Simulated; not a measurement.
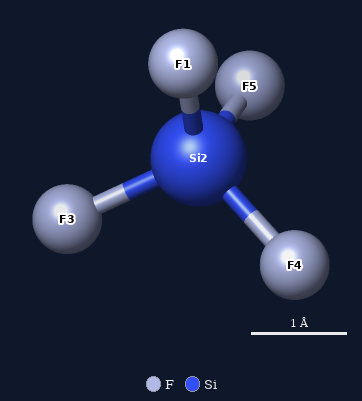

Fig. 1: The input geometry (ball-and-stick view, seen at a tilt; atoms are numbered from 1 in the order of the input). Bond lengths as drawn: F–Si 1.56 Å.

# SiF4 (charge +1): geometry relaxation

The run: geometry relaxation of SiF4, charge +1, multiplicity 2. Method and program: wB97X-V/def2-SVP, UKS.

The geometry comes from this level: PBE0-D4/def2-TZVP. Figures and captions count atoms from 1; the log counts them from 0 in places.

The input:
```yaml
basis:
  gaussian:
    orbitals: def2-SVP
crystal:
  periodic: [false, false, false]
  atoms:
    - {symbol: F, position_ang: [0.143200, -0.791930, 1.338460]}
    - {symbol: Si, position_ang: [0.000000, -0.000000, -0.000000]}
    - {symbol: F, position_ang: [-1.047100, 1.144420, 0.181750]}
    - {symbol: F, position_ang: [-0.477230, -0.967810, -1.129040]}
    - {symbol: F, position_ang: [1.381130, 0.615320, -0.391170]}
total_charge: 1
magnetization:
  spin_polarized: true
  initial_magnetization: 1
hamiltonian:
  xc: {name: wB97X-V}
relax: {}
```

Run on 1 thread of Arm Neoverse V2, 128 GiB of memory available, shared host.

Launched with:
```bash
dft run job.yaml --threads 1 --pin off --max-ram 3480MiB --events-out events.jsonl --progress --plain --runs-dir runs
```

The program's output:
```
The last accepted step is kept in runs//last_step.txt (removed where the run ends without a failure and the disk answers)
Functional definition: wB97X-V
  name "wB97X-V"
  parameter omega = 0.3/bohr
  parameter cx = 0.167
  parameter cx1 = 0.603
  parameter cx2 = 1.194
  parameter css0 = 0.556
  parameter css1 = -0.257
  parameter cos0 = 1.219
  parameter cos1 = -1.850
  parameter b = 6.0
  parameter c = 0.01
  exchange = spin_sum(e_x_unif_sr(omega)*poly(b97_u_x, 1 - cx, cx1, cx2)) + cx*exact_x_sr(omega) + exact_x_lr(omega)
  correlation = spin_sum(e_c_pw_same_spin*poly(b97_u_same, css0, css1))
      + integral(e_c_pw_opposite_spin*poly(b97_u_opposite, cos0, cos1)) + vv10(b, c)
715 factors; integrals over basis functions are off by at most 3.4e-4 eV
207 factors; integrals over basis functions are off by at most 3.9e-7 eV
mean field evaluation 1: about -18714.0277 eV, gradient 4.3e1 eV
mean field evaluation 2: about -18714.4765 eV, gradient 4.3e1 eV
mean field evaluation 4: about -18719.7554 eV, gradient 1.6e0 eV
mean field evaluation 8: about -18719.7640 eV, gradient 1.9e-1 eV
mean field evaluation 16: about -18719.7745 eV, gradient 1.1e-1 eV
mean field evaluation 32: about -18719.6163 eV, gradient 5.1e0 eV
mean field -18719.78982208 eV, -687.9395872323 hartree, gradient 2.4e-6 eV, S^2 0.756942; 6 other end points of the search recorded, 0 dependent functions left out
the calculation of the forces begins
reference -18719.78982106 eV, -687.9395871945 hartree; 25, 24 occupied and 49, 50 virtual orbitals, 715 factors
relax step   1: F+E_penalty+E_count = -18719.78982208 eV  Δ(F+E_penalty+E_count) = +0.000e0 eV  max|allowed force component| = 1.387e0 eV/Å  Δτ_max = 0.0000 Å  (272 SCF iters, accepted)
these checks for a lower state are left out or cut short: starts, cluster_reference, orbital_swaps, neighbouring_geometries, increment
715 factors; integrals over basis functions are off by at most 3.4e-4 eV
207 factors; integrals over basis functions are off by at most 4.0e-7 eV
mean field evaluation 64: about -18719.8686 eV, gradient 6.5e-6 eV
mean field -18719.86860556 eV, -687.9424824718 hartree, gradient 4.7e-6 eV, S^2 0.757082; 0 other end points of the search recorded, 0 dependent functions left out
[... from here on the field's lines of each further geometry are left out, up to the last ...]
relax step   2: F+E_penalty+E_count = -18719.86860556 eV  Δ(F+E_penalty+E_count) = -7.878e-2 eV  max|allowed force component| = 7.259e-1 eV/Å  Δτ_max = 0.0170 Å  (64 SCF iters, accepted)
relax step   3: F+E_penalty+E_count = -18719.90590750 eV  Δ(F+E_penalty+E_count) = -3.730e-2 eV  max|allowed force component| = 9.129e-2 eV/Å  Δτ_max = 0.0238 Å  (113 SCF iters, accepted)
relax step   4: F+E_penalty+E_count = -18719.90828224 eV  Δ(F+E_penalty+E_count) = -2.375e-3 eV  max|allowed force component| = 8.897e-2 eV/Å  Δτ_max = 0.0077 Å  (115 SCF iters, accepted)
relax step   5: F+E_penalty+E_count = -18719.91245838 eV  Δ(F+E_penalty+E_count) = -4.176e-3 eV  max|allowed force component| = 8.624e-2 eV/Å  Δτ_max = 0.0228 Å  (65 SCF iters, accepted)
relax step   6: F+E_penalty+E_count = -18719.91318082 eV  Δ(F+E_penalty+E_count) = -7.224e-4 eV  max|allowed force component| = 2.280e-2 eV/Å  Δτ_max = 0.0082 Å  (68 SCF iters, accepted)
relax step   7: F+E_penalty+E_count = -18719.91321608 eV  Δ(F+E_penalty+E_count) = -3.526e-5 eV  max|allowed force component| = 1.101e-2 eV/Å  Δτ_max = 0.0010 Å  (77 SCF iters, accepted)
relax step   8: F+E_penalty+E_count = -18719.91322501 eV  Δ(F+E_penalty+E_count) = -8.934e-6 eV  max|allowed force component| = 3.276e-2 eV/Å  Δτ_max = 0.0004 Å  (65 SCF iters, accepted)
relax step   9: F+E_penalty+E_count = -18719.91329564 eV  Δ(F+E_penalty+E_count) = -7.063e-5 eV  max|allowed force component| = 9.330e-2 eV/Å  Δτ_max = 0.0011 Å  (67 SCF iters, accepted)
relax step  10: F+E_penalty+E_count = -18719.91386836 eV  Δ(F+E_penalty+E_count) = -5.727e-4 eV  max|allowed force component| = 2.655e-1 eV/Å  Δτ_max = 0.0032 Å  (78 SCF iters, accepted)
relax step  11: F+E_penalty+E_count = -18719.91850371 eV  Δ(F+E_penalty+E_count) = -4.635e-3 eV  max|allowed force component| = 7.522e-1 eV/Å  Δτ_max = 0.0090 Å  (138 SCF iters, accepted)
relax step  12: F+E_penalty+E_count = -18719.95584701 eV  Δ(F+E_penalty+E_count) = -3.734e-2 eV  max|allowed force component| = 2.049e0 eV/Å  Δτ_max = 0.0255 Å  (94 SCF iters, accepted)
relax step  13: F+E_penalty+E_count = -18720.18828005 eV  Δ(F+E_penalty+E_count) = -2.324e-1 eV  max|allowed force component| = 2.716e0 eV/Å  Δτ_max = 0.0731 Å  (88 SCF iters, accepted)
relax step  14: F+E_penalty+E_count = -18720.22307551 eV  Δ(F+E_penalty+E_count) = -3.480e-2 eV  max|allowed force component| = 5.298e0 eV/Å  Δτ_max = 0.1958 Å  (76 SCF iters, accepted)
relax step  15: F+E_penalty+E_count = -18720.49130869 eV  Δ(F+E_penalty+E_count) = -2.682e-1 eV  max|allowed force component| = 1.190e0 eV/Å  Δτ_max = 0.1812 Å  (46 SCF iters, accepted)
relax step  16: F+E_penalty+E_count = -18720.60732270 eV  Δ(F+E_penalty+E_count) = -1.160e-1 eV  max|allowed force component| = 2.895e-1 eV/Å  Δτ_max = 0.1116 Å  (59 SCF iters, accepted)
relax step  17: F+E_penalty+E_count = -18720.61304599 eV  Δ(F+E_penalty+E_count) = -5.723e-3 eV  max|allowed force component| = 1.026e-1 eV/Å  Δτ_max = 0.0178 Å  (55 SCF iters, accepted)
the calculation of the forces begins
reference -18720.61348119 eV, -687.9698561460 hartree; 25, 24 occupied and 49, 50 virtual orbitals, 717 factors
relax step  18: F+E_penalty+E_count = -18720.61348222 eV  Δ(F+E_penalty+E_count) = -4.362e-4 eV  max|allowed force component| = 6.079e-3 eV/Å  Δτ_max = 0.0047 Å  (44 SCF iters, accepted)
717 factors; integrals over basis functions are off by at most 3.3e-4 eV
207 factors; integrals over basis functions are off by at most 3.9e-7 eV
mean field evaluation 256: about -18720.6135 eV, gradient 6.6e-4 eV
```

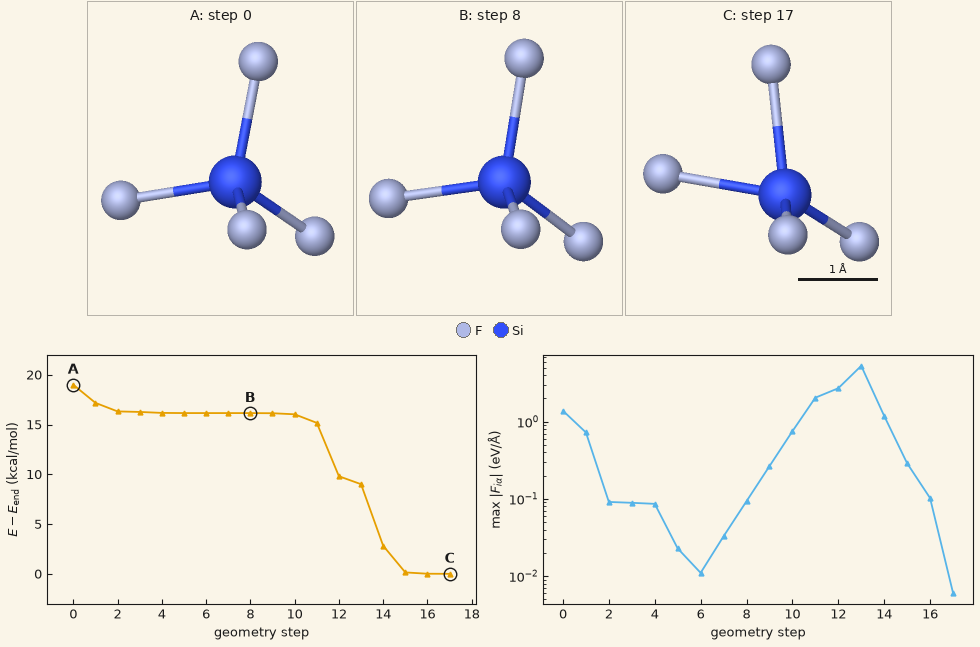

Fig. 2: Frames of the relaxation (ball-and-stick view, seen at a tilt) above the curves, on which the letters mark them (the first geometry is step 0 here and step 1 in the log).

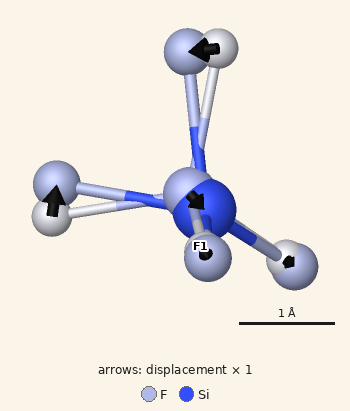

Fig. 3: Start (faint) and end (solid) with the displacements as black arrows, at true length (ball-and-stick view, seen at a tilt). The two geometries are laid on each other by the best rigid fit. Over 17 geometry steps the energy falls by 19.0 kcal/mol. Largest force component: 1.4 eV/Å at the start, 0.0061 eV/Å at the end. The largest moves after the best rigid fit, 0.34 Å, are those of F3 and F5. By element the largest moves are F 0.34 Å, Si 0.23 Å. Among the contacts that change: Si2–F3 1.562 → 1.676 Å, F1–Si2 1.562 → 1.549 Å. Among the angles that change: F3–Si2–F5 109.5° → 73.6°, F1–Si2–F4 109.5° → 120.8°, F1–Si2–F3 109.5° → 113.3°. (Atoms are counted from 1 in the order of the input.)

```
mean field -18720.61348222 eV, -687.9698561842 hartree, gradient 1.7e-5 eV, S^2 0.755528; 2 other end points of the search recorded, 0 dependent functions left out
the calculation of the forces begins
reference -18720.61348119 eV, -687.9698561460 hartree; 25, 24 occupied and 49, 50 virtual orbitals, 717 factors
Total energy: -18720.61348119 eV, -687.9698561460 hartree
Atom 0 at     0.152844    -0.881062     1.416006 Å, force    -0.001836    -0.006079    -0.001539 eV/Å
Atom 1 at    -0.042690    -0.224887     0.026763 Å, force     0.001076     0.005668    -0.000674 eV/Å
Atom 2 at    -0.748331     1.293048     0.103786 Å, force    -0.000369     0.003342     0.000031 eV/Å
Atom 3 at    -0.521767    -1.062511    -1.184709 Å, force    -0.000422    -0.005813     0.002954 eV/Å
Atom 4 at     1.159944     0.875411    -0.361847 Å, force     0.001550     0.002882    -0.000772 eV/Å
Dipole moment:     0.011963     0.063023    -0.007500 e Å
```

Trajectory as extended XYZ (Å, eV, eV/Å), 18 frames, from step=1 to step=18:
```
5
Properties=species:S:1:pos:R:3:forces:R:3 step=1 energy=-18719.78982
F     0.1432   -0.7919    1.3385    0.2602  -0.8968   1.2690
Si    0.0000    0.0000    0.0000    0.0000   0.0001   0.0000
F    -1.0471    1.1444    0.1817   -1.0259   1.1954   0.0191
F    -0.4772   -0.9678   -1.1290   -0.6211  -1.0046  -1.0427
F     1.3811    0.6153   -0.3912    1.3868   0.7060  -0.2453
5
Properties=species:S:1:pos:R:3:forces:R:3 step=2 energy=-18719.86861
F     0.1492   -0.8039    1.3491    0.1749  -0.5032   0.6393
Si    0.0000    0.0000    0.0000    0.0000   0.0000   0.0000
F    -1.0567    1.1578    0.1773   -0.5285   0.6411  -0.0444
F    -0.4875   -0.9789   -1.1369   -0.3723  -0.5368  -0.5155
F     1.3951    0.6250   -0.3894    0.7259   0.3988  -0.0794
5
Properties=species:S:1:pos:R:3:forces:R:3 step=3 energy=-18719.90591
F     0.1608   -0.8221    1.3589    0.0651  -0.0572  -0.0413
Si    0.0000    0.0000    0.0000    0.0000  -0.0001   0.0000
F    -1.0672    1.1756    0.1655    0.0137   0.0265  -0.0913
F    -0.5054   -0.9934   -1.1428   -0.0796  -0.0188   0.0504
F     1.4118    0.6399   -0.3816    0.0007   0.0496   0.0822
5
Properties=species:S:1:pos:R:3:forces:R:3 step=4 energy=-18719.90828
F     0.1660   -0.8273    1.3569    0.0448  -0.0111  -0.0890
Si    0.0000    0.0000    0.0000    0.0000  -0.0003   0.0000
F    -1.0671    1.1787    0.1586    0.0550  -0.0277  -0.0790
F    -0.5121   -0.9958   -1.1400   -0.0419   0.0263   0.0872
F     1.4132    0.6444   -0.3755   -0.0579   0.0127   0.0808
5
Properties=species:S:1:pos:R:3:forces:R:3 step=5 energy=-18719.91246
F     0.1815   -0.8410    1.3472    0.0032   0.0367  -0.0862
Si    0.0000    0.0000    0.0000   -0.0002  -0.0010   0.0001
F    -1.0639    1.1851    0.1369    0.0640  -0.0624  -0.0270
F    -0.5310   -1.0003   -1.1281    0.0140   0.0539   0.0755
F     1.4134    0.6562   -0.3560   -0.0810  -0.0271   0.0376
5
Properties=species:S:1:pos:R:3:forces:R:3 step=6 energy=-18719.91318
F     0.1867   -0.8447    1.3422   -0.0020   0.0136  -0.0228
Si    0.0000   -0.0001    0.0000   -0.0007  -0.0034   0.0004
F    -1.0615    1.1859    0.1291    0.0172  -0.0179  -0.0035
F    -0.5370   -1.0007   -1.1226    0.0077   0.0168   0.0192
F     1.4118    0.6596   -0.3488   -0.0223  -0.0091   0.0067
5
Properties=species:S:1:pos:R:3:forces:R:3 step=7 energy=-18719.91322
F     0.1872   -0.8448    1.3415   -0.0002   0.0036  -0.0026
Si    0.0000   -0.0002    0.0000   -0.0021  -0.0110   0.0013
F    -1.0609    1.1857    0.1284    0.0002   0.0019   0.0000
F    -0.5374   -1.0004   -1.1219    0.0016   0.0037   0.0017
F     1.4112    0.6597   -0.3480    0.0005   0.0018  -0.0005
5
Properties=species:S:1:pos:R:3:forces:R:3 step=8 energy=-18719.91323
F     0.1872   -0.8446    1.3416    0.0006   0.0071  -0.0030
Si   -0.0001   -0.0006    0.0001   -0.0062  -0.0328   0.0039
F    -1.0606    1.1857    0.1283   -0.0031   0.0102   0.0000
F    -0.5374   -1.0003   -1.1221    0.0022   0.0073   0.0013
F     1.4109    0.6598   -0.3480    0.0066   0.0081  -0.0022
5
Properties=species:S:1:pos:R:3:forces:R:3 step=9 energy=-18719.91330
F     0.1875   -0.8443    1.3421    0.0016   0.0201  -0.0085
Si   -0.0003   -0.0017    0.0002   -0.0177  -0.0933   0.0111
F    -1.0599    1.1858    0.1281   -0.0089   0.0292   0.0000
F    -0.5376   -1.0000   -1.1226    0.0061   0.0207   0.0036
F     1.4103    0.6603   -0.3478    0.0189   0.0232  -0.0062
5
Properties=species:S:1:pos:R:3:forces:R:3 step=10 energy=-18719.91387
F     0.1884   -0.8436    1.3434    0.0040   0.0566  -0.0243
Si   -0.0009   -0.0048    0.0006   -0.0504  -0.2655   0.0316
F    -1.0577    1.1861    0.1273   -0.0245   0.0838   0.0002
F    -0.5382   -0.9993   -1.1241    0.0178   0.0582   0.0107
F     1.4084    0.6615   -0.3472    0.0531   0.0669  -0.0182
5
Properties=species:S:1:pos:R:3:forces:R:3 step=11 energy=-18719.91850
F     0.1906   -0.8415    1.3471    0.0060   0.1550  -0.0702
Si   -0.0026   -0.0136    0.0016   -0.1428  -0.7522   0.0895
F    -1.0513    1.1872    0.1251   -0.0622   0.2426   0.0024
F    -0.5397   -0.9975   -1.1282    0.0534   0.1583   0.0329
F     1.4030    0.6653   -0.3456    0.1455   0.1964  -0.0546
5
Properties=species:S:1:pos:R:3:forces:R:3 step=12 energy=-18719.95585
F     0.1962   -0.8372    1.3564   -0.0249   0.3779  -0.1948
Si   -0.0073   -0.0385    0.0046   -0.3889  -2.0489   0.2438
F    -1.0317    1.1916    0.1188   -0.1070   0.7023   0.0204
F    -0.5437   -0.9937   -1.1385    0.1681   0.3769   0.1050
F     1.3865    0.6778   -0.3413    0.3527   0.5918  -0.1744
5
Properties=species:S:1:pos:R:3:forces:R:3 step=13 energy=-18720.18828
F     0.2046   -0.8370    1.3754   -0.1175   0.2772  -0.1216
Si   -0.0202   -0.1066    0.0127   -0.5156  -2.7161   0.3232
F    -0.9641    1.2128    0.1006    0.1958   1.1226   0.0247
F    -0.5523   -0.9948   -1.1574    0.2149   0.2358   0.0606
F     1.3321    0.7256   -0.3313    0.2223   1.0805  -0.2869
5
Properties=species:S:1:pos:R:3:forces:R:3 step=14 energy=-18720.22308
F     0.1680   -0.8057    1.4296    0.2679  -1.3099   2.3004
Si   -0.0565   -0.2977    0.0354    1.0056   5.2979  -0.6305
F    -0.8349    1.2735    0.1244    1.3788  -1.5400  -0.2456
F    -0.5093   -0.9919   -1.2156   -0.8220  -1.6092  -1.9531
F     1.2326    0.8218   -0.3738   -1.8303  -0.8387   0.5287
5
Properties=species:S:1:pos:R:3:forces:R:3 step=15 energy=-18720.49131
F     0.2158   -0.8996    1.4227   -0.1984  -0.0094  -0.2476
Si   -0.0500   -0.2635    0.0314    0.1156   0.6090  -0.0725
F    -0.6887    1.2995    0.0204   -1.1897  -0.0289   0.3989
F    -0.5874   -1.0580   -1.1897    0.1921  -0.0241   0.2516
F     1.1103    0.9217   -0.2848    1.0804  -0.5466  -0.3304
5
Properties=species:S:1:pos:R:3:forces:R:3 step=16 energy=-18720.60732
F     0.1598   -0.8702    1.4268   -0.0513  -0.0113  -0.1603
Si   -0.0439   -0.2313    0.0275    0.0510   0.2686  -0.0319
F    -0.7644    1.2883    0.1017    0.2392  -0.1886  -0.0347
F    -0.5248   -1.0526   -1.1980    0.0506   0.0076   0.1607
F     1.1733    0.8658   -0.3581   -0.2895  -0.0763   0.0662
5
Properties=species:S:1:pos:R:3:forces:R:3 step=17 energy=-18720.61305
F     0.1531   -0.8805    1.4139    0.0026  -0.0071   0.0245
Si   -0.0420   -0.2215    0.0264   -0.0194  -0.1026   0.0121
F    -0.7527    1.2913    0.1041    0.0221   0.0583  -0.0074
F    -0.5217   -1.0614   -1.1828   -0.0060  -0.0110  -0.0223
F     1.1634    0.8722   -0.3615    0.0008   0.0624  -0.0070
5
Properties=species:S:1:pos:R:3:forces:R:3 step=18 energy=-18720.61348
F     0.1528   -0.8811    1.4160   -0.0018  -0.0061  -0.0015
Si   -0.0427   -0.2249    0.0268    0.0011   0.0057  -0.0007
F    -0.7483    1.2930    0.1038   -0.0004   0.0033   0.0000
F    -0.5218   -1.0625   -1.1847   -0.0004  -0.0058   0.0030
F     1.1599    0.8754   -0.3618    0.0015   0.0029  -0.0008
```

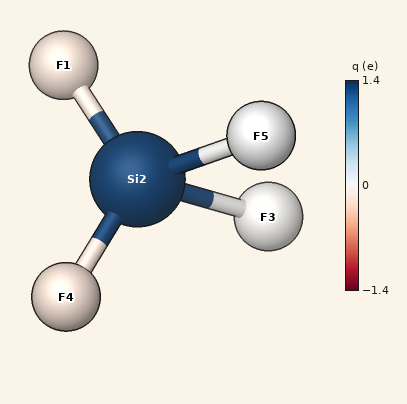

Fig. 4: Mulliken charges, as the colour of each atom (ball-and-stick view, seen at a tilt; atoms are numbered from 1 in the order of the input). By element: F −0.17 to −0.01 and Si +1.35 e.

Results in brief:

```json
{"quantity": "outcome", "value": "converged"}
{"quantity": "total energy", "value": "−687.969856 hartree"}
{"quantity": "basis functions", "value": "74"}
{"quantity": "largest force", "value": "0.007 eV/Å"}
{"quantity": "⟨S²⟩", "value": "0.756"}
{"quantity": "SCF solution under orbital rotations", "value": "stable"}
{"quantity": "wall time", "value": "5.8 min"}
{"quantity": "peak memory", "value": "0.32 GiB"}
```
